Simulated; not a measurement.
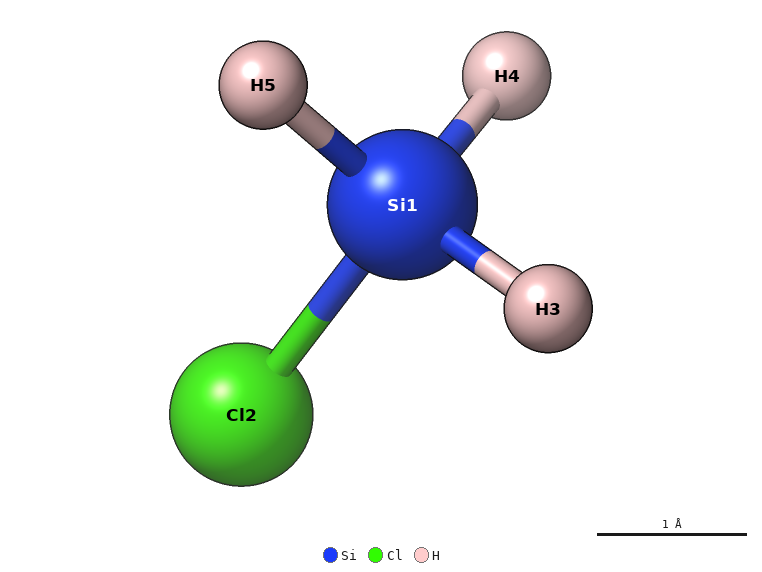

Orthographic view with a scale bar. The computed structure is the end point of a PBE0-D4/def2-TZVP optimisation.

Write Cartesian coordinates in Å in the frame of the picture: x to the right, y up, z towards the viewer, origin at the mean of the atomic positions.

```xyz
5
ClH3Si
Si   0.07   0.09   0.06
Cl  -1.01  -1.32  -0.97
H    1.05  -0.61   0.93
H    0.77   0.95  -0.91
H   -0.87   0.89   0.89
```

Run time: the PBE0-D4/def2-TZVP relaxation behind this (5 atoms in its input) took 1.5 s (wall time) on 8 threads of Arm Neoverse V2. The host was shared, and the program was a development build.
